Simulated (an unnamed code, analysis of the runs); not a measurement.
# linear Te chain: one bond drawn out, part 2 of 4

How fast does the current decay across a gap in a linear Te chain?

unnamed code; DFT RPBE, plane waves, PAW; relaxation of a chain's period (the session's first sound run).

So far. Step 2 (The relaxed wire): The cell's length comes to 2.771 Å with no moment.

## (3) Bands of the perfect wire

This step: DFT RPBE, plane waves, PAW; channels and complex bands of a perfect chain (unnamed code).

At the relaxed period the Bloch states of the perfect chain are found at each energy: those that move forward count the open channels, and those that decay describe how a disturbance dies away inside the wire itself. An energy step of 0.035 eV is under the 0.039 eV that the program asks for its thermal average at 300 K.

input.yaml

```yaml
crystal:
  lattice:
    - [7.5, 0.0, 0.0]
    - [0.0, 7.5, 0.0]
    - [0.0, 0.0, 2.7712816211]
  atoms:
    - { symbol: Te, position: [0.5, 0.5, 0.0] }
kpoints:
  mp_grid: { grid: [1, 1, 29] }
scf:
  occupations: { method: fermi_dirac, width: 0.05 }
hamiltonian:
  xc: rpbe
output:
  transmission:
    e_range: [-2, 2]
    de: 0.035
    kmesh: [1, 1]
    reduced_basis: true
    leads: [[0, 0]]
```

Command:

```bash
$ dft run input.yaml --threads 4 --pin off --max-ram 8192MiB --backend cpu --events-out ev --progress --plain --runs-dir out
```

Numbers of over 12 decimals in the logs are rounded to 6 here.

What it wrote:

```text
[...]
Crystal: 1 atoms, lattice volume = 155.885 Å³
Basis set: ecut = 420 eV, 3089 PW (Γ)
Bands: 12, of which v1, the nominal top of the filled ones, is band 8 counted from 1 (7 counted from 0)
Symmetry: 16 space group operations
[...]
k-points: 15 of 29
[...]
SCF iter   1: F=—  HF=-6988.351115 eV  |F-HF|=—  |Δ(HF+E_count)|=         —  Δρ=1.51e-3  dr2=1.30e-2  ethr=1.77e-3  ⟨swp⟩=6.5  Hψ=1296  notcnv=0
[...]
SCF iter   6: F=-6988.347898 eV  HF=-6988.347898 eV  |F-HF|=1.08e-9  |Δ(HF+E_count)|=   1.24e-7  Δρ=2.03e-6  dr2=6.18e-9  ethr=6.25e-10  ⟨swp⟩=5.5  Hψ=757  notcnv=0
SCF 1 converged in 6 iterations: F = -6988.347898 eV  dr2 = 6.18e-9
[...]
transmission: 4 of 24 steps passed
transmission: 8 of 24 steps passed
[...]
transmission: 24 of 24 steps passed
SCF converged after 6 iterations
Free energy (F): -6988.347898 eV
[...]
Internal energy: -6988.337947 eV  (E = F + TS)
E sigma→0 (E₀):  -6988.342922 eV
Entropy (-TS):   -0.009951 eV (-9.951 meV/atom)
Fermi energy:    -2.154873 eV
[...]
--- Band table (eV; the first three rows and the last of 15) ---
  k-point 0: bands = [... 4 lower, -38.7892, -14.2881, -4.5351, -4.5351, 1.2797, 2.7724, 3.9656, 4.5351]
  k-point 1: bands = [... 4 lower, -38.7892, -14.2649, -4.5120, -4.5120, 1.3020, 2.7952, 3.9878, 4.3695]
  k-point 2: bands = [... 4 lower, -38.7889, -14.1954, -4.4432, -4.4432, 1.3681, 2.8636, 3.5969, 4.0546]
  k-point 14: bands = [... 4 lower, -38.7817, -10.4388, -7.3005, -1.4827, -1.4827, 3.9744, 3.9744, 5.7893]
--- Transmission ---
  basis      : 497 plane waves across, 4 finite elements along
  points     : 1, standing for a mesh of 1 x 1
  filling    : by the input's occupations and mesh, since the crystals that have channels conduct as metals do. If one of these is a semiconductor, that mesh has misplaced its level
  energies   : 115 from -2.000000 to 1.990000 eV about the Fermi level, 0.035000 eV apart; the leads are filled to 0.000000 eV, and channels, transmission and decay are at -0.005000 eV
  crystal 0  : Te1, at the sites [0, 0], period 2.7713 Å: whole cells are its period
    offset         : up to 0.0000 Å between an atom of the period and one for which it stands
    filled         : 16.0 meV over the level at which it is neutral
    channels       : 3.000000e0 a spin
    conductance    : 4.1323e14 S/m² at 300 K; may be off by some 0.0 % by where its bands' edges are placed, 0.0 % from the distance to neutral
```

Run time: 7.2 s. Hardware: 4 threads of Intel Xeon 6975P-C (Granite Rapids), shared host; peak memory 0.52 GiB; 23 s of CPU time.

This step gave:

* energy at zero smearing: -6988.3429 eV
* channels at the energy nearest the Fermi level, one spin: 3
* conductance of the lead as this run defines it: 3.000 G₀
* band gap: 0 eV

Table of open channels of the lead, one spin by energy, zero at the Fermi level:

```csv
energy (eV),"open channels of the lead, one spin"
-2.0000,3
-1.7550,3
-1.5100,3
-1.2650,3
-0.9850,3
-0.7400,3
-0.4950,3
-0.2500,3
-0.0050,3
0.2400,3
0.4850,3
0.7650,1
1.0100,1
1.2550,1
1.5000,1
1.7450,1
```

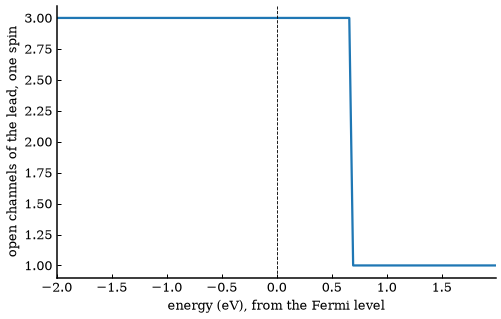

Open channels of the lead, one spin against energy.

The slowest values at each energy, most degenerate partners merged, listed up to 1.5 1/Å. Im kz of the slowest decaying states against energy, zero at the Fermi level:

```csv
energy (eV),decay 1 (Å⁻¹),decay 2 (Å⁻¹),decay 3 (Å⁻¹),decay 4 (Å⁻¹)
-2.000,1.21,1.36,1.49,1.49
-1.510,1.15,1.31,1.44,1.44
-0.985,1.09,1.26,1.39,1.40
-0.495,1.03,1.20,1.34,1.35
-0.005,0.960,1.15,1.29,1.31
0.485,0.889,1.09,1.24,1.26
1.010,0.159,0.806,1.02,1.18
1.500,0.234,0.720,0.958,1.12
```

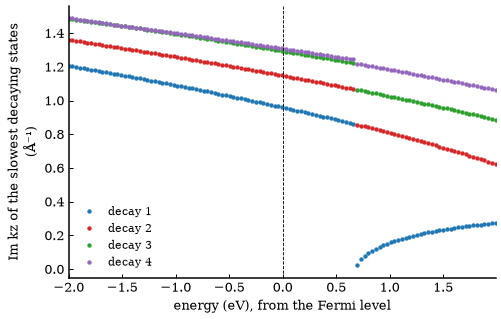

Im kz of the slowest decaying states against energy.

By hand: the program gives 4.1323 × 10^14 S/m² over the cell's cross-section of 56.25 Å² = 5.625 × 10^-19 m², so one cell conducts 2.324 × 10^-4 S. Divided by G0 = 2e²/h = 7.748 × 10^-5 S this is 3.00 G0, a resistance of 4.30 kΩ.

At the computed energy nearest the Fermi level there are 3 channels a spin, and the thermal average gives 3.00 G₀.

## (4) The open system, stretch of the bond -0.2 Å

This step: DFT RPBE, plane waves, PAW; transmission of a junction in a chain (unnamed code).

System of this step: linear Te chain. The cell holds 12 atoms: 12 Te. Its edges and angles: a = 7.500 Å, b = 7.500 Å, c = 33.055 Å, α = 90.0°, β = 90.0°, γ = 90.0°. Vacuum lies along a and b. The structure's axis is c.

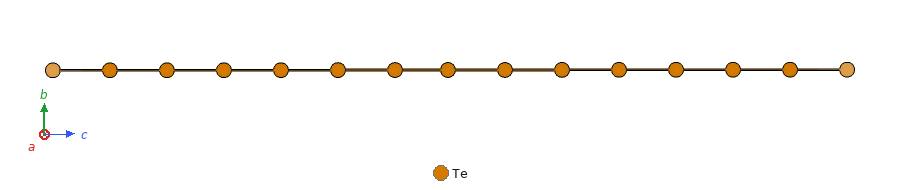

The cell of this step (tellurium orange). Some periodic images of atoms are drawn too.

The cell is now read as a scatterer between two semi-infinite leads, named by two sites one period apart. The scattering states in its self-consistent potential are matched to the leads' states at each energy. One point across is taken, as for a wire in vacuum.

input.yaml

```yaml
crystal:
  lattice:
    - [7.5, 0.0, 0.0]
    - [0.0, 7.5, 0.0]
    - [0.0, 0.0, 33.0553794528]
  atoms:
    - { symbol: Te, position: [0.5, 0.5, 0.0] }
    - { symbol: Te, position: [0.5, 0.5, 0.083837538] }
    - { symbol: Te, position: [0.5, 0.5, 0.167675075] }
    - { symbol: Te, position: [0.5, 0.5, 0.251512613] }
    - { symbol: Te, position: [0.5, 0.5, 0.335350151] }
    - { symbol: Te, position: [0.5, 0.5, 0.419187689] }
    - { symbol: Te, position: [0.5, 0.5, 0.496974774] }
    - { symbol: Te, position: [0.5, 0.5, 0.580812311] }
    - { symbol: Te, position: [0.5, 0.5, 0.664649849] }
    - { symbol: Te, position: [0.5, 0.5, 0.748487387] }
    - { symbol: Te, position: [0.5, 0.5, 0.832324925] }
    - { symbol: Te, position: [0.5, 0.5, 0.916162462] }
kpoints:
  mp_grid: { grid: [1, 1, 4] }
scf:
  occupations: { method: fermi_dirac, width: 0.05 }
hamiltonian:
  xc: rpbe
output:
  transmission:
    e_range: [-2, 2]
    de: 0.035
    kmesh: [1, 1]
    reduced_basis: true
    leads: [[11, 0]]
  dos: { projected: true, e_range: [-4, 3] }
  write_potential: true
  write_density: true
  volumetric_format: npy
```

What it wrote:

```text
[...]
Crystal: 12 atoms, lattice volume = 1859.365 Å³
Basis set: ecut = 420 eV, 36375 PW (Γ)
Bands: 116, of which v1, the nominal top of the filled ones, is band 96 counted from 1 (95 counted from 0)
Symmetry: 16 space group operations
[...]
k-points: 3 of 4
[...]
SCF iter   1: F=—  HF=-83860.016492 eV  |F-HF|=—  |Δ(HF+E_count)|=         —  Δρ=1.57e-3  dr2=2.11e-1  ethr=1.77e-3  ⟨swp⟩=6.0  Hψ=1293  notcnv=0  defer=2
[...]
SCF iter   8: F=-83859.973470 eV  HF=-83859.973470 eV  |F-HF|=4.64e-9  |Δ(HF+E_count)|=   4.78e-8  Δρ=8.00e-7  dr2=1.22e-8  ethr=5.21e-11  ⟨swp⟩=13.7  Hψ=1071  notcnv=0
SCF 1 converged in 8 iterations: F = -83859.973470 eV  dr2 = 1.22e-8
[...]
transmission: 42 of 252 steps passed
transmission: 84 of 252 steps passed
[...]
transmission: 252 of 252 steps passed
WARN: The output density's exchange-correlation potential varies sharply where the density is thin. Do not read a vacuum level from v_tot or v_xc, or from such a field of the output density. On a cell that repeats whose density bears no net charge and no dipole along the vacuum's axis use v_es (v_loc + v_h of the components); under efield.dipole_correction with no amplitude use v_es + v_field, which holds any externa [...]
SCF converged after 8 iterations
Free energy (F): -83859.973470 eV
[...]
Internal energy: -83859.880990 eV  (E = F + TS)
E sigma→0 (E₀):  -83859.927230 eV
Entropy (-TS):   -0.092480 eV (-7.707 meV/atom)
Fermi energy:    -2.112140 eV
[...]
--- Band table (eV) ---
  k-point 0: bands = [... 92 lower, -2.5911, -2.5444, -2.5444, -1.9928, -1.8463, -1.7938, -1.7938, -1.7619, ... 16 higher]
  k-point 1: bands = [... 92 lower, -2.7762, -2.5523, -2.3579, -2.3579, -1.9573, -1.9573, -1.6238, -1.6238, ... 16 higher]
  k-point 2: bands = [... 92 lower, -2.9529, -2.9529, -2.1665, -2.1665, -2.1395, -2.1395, -1.5194, -1.5194, ... 16 higher]
--- Transmission ---
  basis      : 497 plane waves across, 42 finite elements along
  points     : 1, standing for a mesh of 1 x 1
[...]
crystal 0  : Te1, at the sites [11, 0], period 2.7713 Å, over 33.26 Å; its Hamiltonian steps by up to 15.0 meV
[...]
filled         : 2.3 meV over the level at which it is neutral
    channels       : 3.000000e0 a spin
[...]
junction   : crystal 0 to crystal 0, -0.69 to 29.60 Å
    transmission   : 2.947162e0 a spin
    error estimate : 5.914625e-4 a spin from the reduction of the transverse basis, at the most 2.620322e-3 at 0.695000 eV
    conductance    : 4.0591e14 S/m² at 300 K (4.0591e14 on every other energy)
    error estimate : 0.0 % from the energy spacing and 0.0 % from band edges of the leads and from resonances (wavevectors taken as independent; lower de), 0.0 % from the reduction of the transverse basis, 0.0 % from the steps of its leads' Hamiltonians or their offsets (lay more layers), 0.0 % from the distance to neutral
    resistance     : 4.3676e-5 Ω µm² beyond half of each lead's own
```

The job ended after 32 s (4 threads; peak memory 3.2 GiB; 1.9 min of CPU time).

Numbers from this step:

| Property | Result |
| --- | --- |
| energy at zero smearing | -83859.9272 eV |
| transmission at the energy nearest the Fermi level, one spin | 2.947 |
| step of the lead's Hamiltonian | 15 meV |
| conductance of the junction | 2.947 G₀ |

Table of transmission, one spin by energy, zero at the Fermi level:

```csv
energy (eV),"transmission, one spin"
-2.0000,2.41
-1.7550,2.71
-1.5100,2.78
-1.2650,2.83
-0.9850,2.86
-0.7400,2.88
-0.4950,2.90
-0.2500,2.93
-0.0050,2.95
0.2400,2.94
0.4850,2.89
0.7650,0.967
1.0100,0.966
1.2550,0.966
1.5000,0.965
1.7450,0.964
```

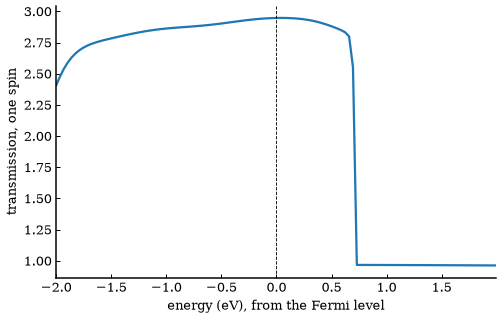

Transmission, one spin, plotted against energy.

Open channels of the lead, one spin against energy, zero at the Fermi level:

```csv
energy (eV),"open channels of the lead, one spin"
-2.000,3
-1.510,3
-0.985,3
-0.495,3
-0.005,3
0.485,3
1.010,1
1.500,1
```

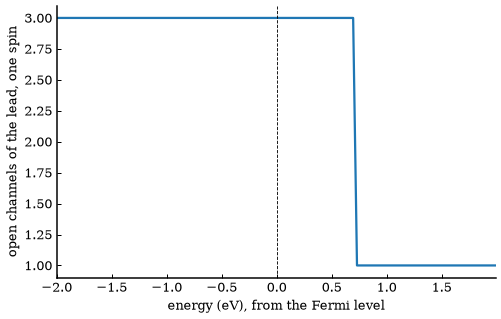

Open channels of the lead, one spin, plotted against energy.

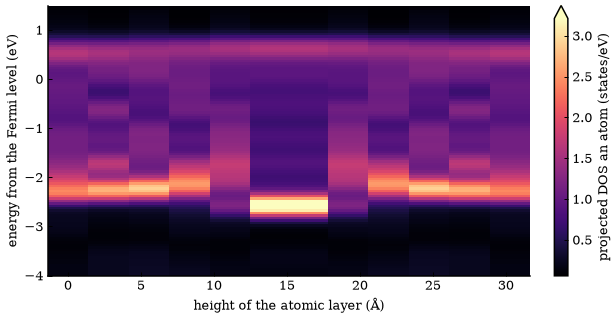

Projected DOS an atom over height of the atomic layer and energy from the Fermi level. Layers: Te Te Te Te Te Te Te Te Te Te Te Te (hydrogen named only where alone); broadened by a Gaussian of 0.15 eV, since few k-points sample the long cell.

By hand: the program gives 4.0591 × 10^14 S/m² over the cell's cross-section of 56.25 Å² = 5.625 × 10^-19 m², so one cell conducts 2.283 × 10^-4 S. Divided by G0 = 2e²/h = 7.748 × 10^-5 S this is 2.95 G0, a resistance of 4.38 kΩ.

The conductance is 2.95 G₀, with 3 channels a spin open in the lead. The lead's Hamiltonian steps by 15.0 meV, which the program lets pass, though it counts in the error estimate.

## (5) The open system, stretch of the bond 0.3 Å

The bond is now opened by 0.3 Å, the other bonds kept.

The cell differs from the one that the last finished run ended in (c 33.055 → 33.555 Å).

input.yaml, the sections that differ from step 4:

```yaml
crystal:
  lattice:
    - [7.5, 0.0, 0.0]
    - [0.0, 7.5, 0.0]
    - [0.0, 0.0, 33.5553794528]
  atoms:
    - { symbol: Te, position: [0.5, 0.5, 0.0] }
    - { symbol: Te, position: [0.5, 0.5, 0.082588296] }
    - { symbol: Te, position: [0.5, 0.5, 0.165176593] }
    - { symbol: Te, position: [0.5, 0.5, 0.247764889] }
    - { symbol: Te, position: [0.5, 0.5, 0.330353185] }
    - { symbol: Te, position: [0.5, 0.5, 0.412941482] }
    - { symbol: Te, position: [0.5, 0.5, 0.504470222] }
    - { symbol: Te, position: [0.5, 0.5, 0.587058518] }
    - { symbol: Te, position: [0.5, 0.5, 0.669646815] }
    - { symbol: Te, position: [0.5, 0.5, 0.752235111] }
    - { symbol: Te, position: [0.5, 0.5, 0.834823407] }
    - { symbol: Te, position: [0.5, 0.5, 0.917411704] }
# kpoints, scf, hamiltonian, output: as in step 4
```

What it wrote:

```text
[...]
Crystal: 12 atoms, lattice volume = 1887.490 Å³
Basis set: ecut = 420 eV, 36929 PW (Γ)
Bands: 116, of which v1, the nominal top of the filled ones, is band 96 counted from 1 (95 counted from 0)
Symmetry: 16 space group operations
[...]
k-points: 3 of 4
[...]
SCF iter   1: F=—  HF=-83860.063234 eV  |F-HF|=—  |Δ(HF+E_count)|=         —  Δρ=1.81e-3  dr2=2.88e-1  ethr=1.77e-3  ⟨swp⟩=6.0  Hψ=1283  notcnv=0  defer=1
[...]
SCF iter   8: F=-83860.011988 eV  HF=-83860.011988 eV  |F-HF|=1.41e-9  |Δ(HF+E_count)|=   5.14e-8  Δρ=1.11e-6  dr2=3.90e-8  ethr=5.21e-11  ⟨swp⟩=12.3  Hψ=1111  notcnv=0
SCF 1 converged in 8 iterations: F = -83860.011988 eV  dr2 = 3.90e-8
[...]
transmission: 42 of 252 steps passed
transmission: 84 of 252 steps passed
[...]
transmission: 252 of 252 steps passed
[...]
SCF converged after 8 iterations
Free energy (F): -83860.011988 eV
[...]
Internal energy: -83859.902340 eV  (E = F + TS)
E sigma→0 (E₀):  -83859.957164 eV
Entropy (-TS):   -0.109647 eV (-9.137 meV/atom)
Fermi energy:    -2.215091 eV
[...]
--- Band table (eV) ---
  k-point 0: bands = [... 92 lower, -2.6641, -2.5813, -2.5813, -2.2171, -2.0001, -1.9162, -1.9162, -1.8590, ... 16 higher]
  k-point 1: bands = [... 92 lower, -2.8181, -2.7158, -2.4250, -2.4250, -2.0542, -2.0542, -1.7453, -1.7453, ... 16 higher]
  k-point 2: bands = [... 92 lower, -2.9617, -2.9617, -2.2592, -2.2592, -2.2112, -2.2112, -1.6595, -1.6595, ... 16 higher]
--- Transmission ---
  basis      : 497 plane waves across, 42 finite elements along
  points     : 1, standing for a mesh of 1 x 1
[...]
filled         : 16.9 meV over the level at which it is neutral
    channels       : 3.000000e0 a spin
[...]
junction   : crystal 0 to crystal 0, -0.69 to 30.10 Å
    transmission   : 2.845966e0 a spin
[...]
conductance    : 3.9184e14 S/m² at 300 K (3.9184e14 on every other energy)
[...]
resistance     : 1.3213e-4 Ω µm² beyond half of each lead's own
```

The job ended after 40 s (4 threads; peak memory 3.3 GiB; 2.4 min of CPU time).

Numbers from this step:

| Quantity | Value |
| --- | --- |
| energy at zero smearing | -83859.9572 eV |
| transmission at the energy nearest the Fermi level, one spin | 2.846 |
| step of the lead's Hamiltonian | 27.4 meV |
| conductance of the junction | 2.845 G₀ |

The transmission, one spin by energy, zero at the Fermi level:

```csv
energy (eV),"transmission, one spin"
-2.0000,1.41
-1.7550,1.85
-1.5100,2.15
-1.2650,2.34
-0.9850,2.52
-0.7400,2.60
-0.4950,2.68
-0.2500,2.78
-0.0050,2.85
0.0650,2.85
0.2400,2.81
0.4850,2.63
0.7650,0.926
1.0100,0.926
1.2550,0.926
1.5000,0.926
1.7450,0.925
```

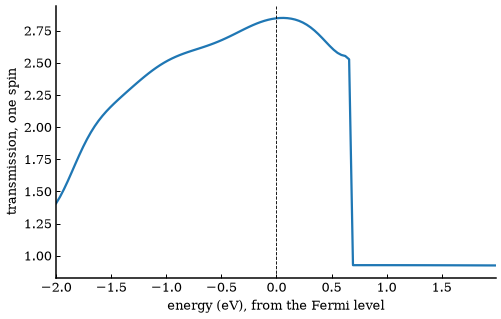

Transmission, one spin against energy.

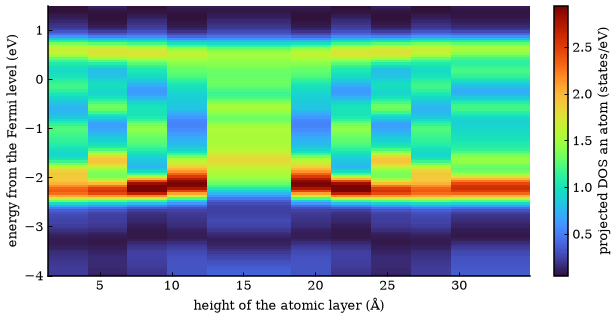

Projected DOS an atom over height of the atomic layer and energy from the Fermi level. Layers: Te Te Te Te Te Te Te Te Te Te Te Te (hydrogen named only where alone); broadened by a Gaussian of 0.15 eV, since few k-points sample the long cell.

The conductance is 2.84 G₀, with 3 channels a spin open in the lead. The conductance is 0.97 times that of the last run that gave one. The lead's Hamiltonian steps by 27.4 meV, which the program calls too much for a lead.

## (6) Landauer integrals

This step: Landauer integrals over the computed T(E), interpolated linearly between its energies (analysis of the runs above).

Conductance and thermopower are moments of T(E) over the thermal window; sliding the window along E stands for a gate that leaves T(E) rigid.

This step gave:

```yaml
conductance_at_300_k_interpolated_from_t_e: 2.844 G₀
thermopower_at_300_k: -0.2354 μV/K
lorenz_number_over_l0: 0.9974
```

T(E) held rigid; rough near sharp steps of T(E). The conductance at 300 K by shift of the leads' level:

```csv
shift of the leads' level (eV),conductance at 300 K (G₀)
-1.50,2.16
-1.25,2.35
-1.00,2.51
-0.75,2.60
-0.50,2.68
-0.25,2.78
0.00,2.84
0.25,2.81
0.50,2.62
0.75,1.02
1.00,0.926
1.25,0.926
1.50,0.926
```

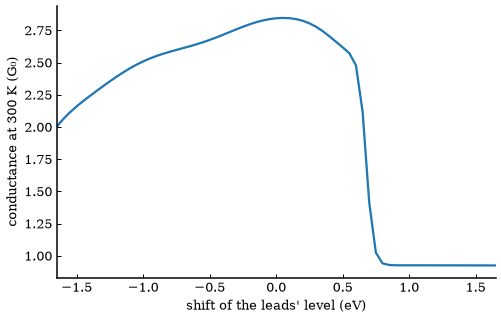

Conductance at 300 K, plotted against shift of the leads' level.

T(E) held rigid; rough near sharp steps of T(E). The thermopower at 300 K by shift of the leads' level:

```csv
shift of the leads' level (eV),thermopower at 300 K (μV/K)
-1.50,-2.98
-1.25,-2.25
-1.00,-1.40
-0.75,-0.801
-0.50,-1.02
-0.25,-1.03
0.00,-0.235
0.25,1.21
0.50,2.59
0.75,30.5
1.00,0.00450
1.25,0.0119
1.50,0.0182
```

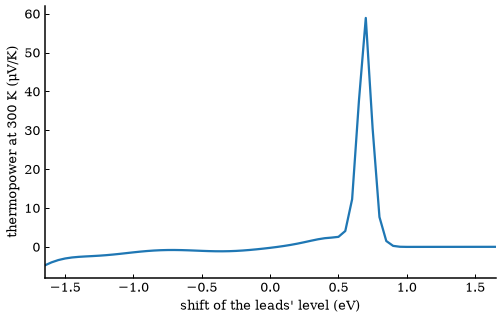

Thermopower at 300 K against shift of the leads' level.

The two levels move by half the bias each and T(E) is held rigid. Table of current from the zero-bias T(E) by bias:

```csv
bias (V),current from the zero-bias T(E) (μA)
0.000,0
0.100,22.0
0.200,44.0
0.300,66.0
0.400,87.8
0.500,110
0.600,131
0.700,152
0.800,174
0.900,194
1.000,215
1.100,235
1.200,256
1.300,275
1.400,292
1.500,306
1.600,320
1.700,334
1.800,347
1.900,361
2.000,374
```

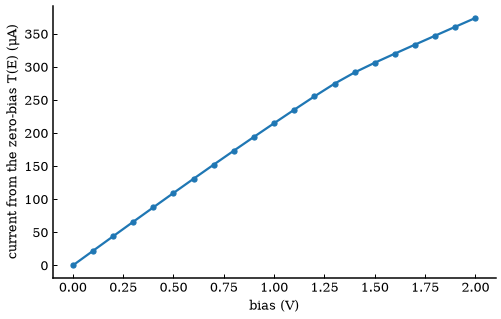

Current from the zero-bias T(E) against bias.

By hand, Mott's formula: S = −(π²k²T/3e) d ln T/dE, and π²k²T/3e = 7.33 μV/K × eV at 300 K. The computed T is 2.83 at -0.075 eV and 2.85 at +0.065 eV, so d ln T/dE ≈ 0.0360 per eV and S ≈ -0.264 μV/K, against -0.235 from the integrals.

The thermopower is -0.235 μV/K. The Lorenz ratio is 1.00, where the Wiedemann-Franz law gives 1. Moving the level by up to 0.1 eV either way gives -0.62 to 0.23 μV/K.

(Continued in part 3 of 4.)

[Logs are printed without paths, hosts, clocks, repeated set-up lines and the standing remarks that a program may print on its own settings, such as how far it seeks lower states.]

[Hosts, paths, dates, database ids (printed as entryN), source tags and the programs' standing remarks are cut or masked in the printed files.]
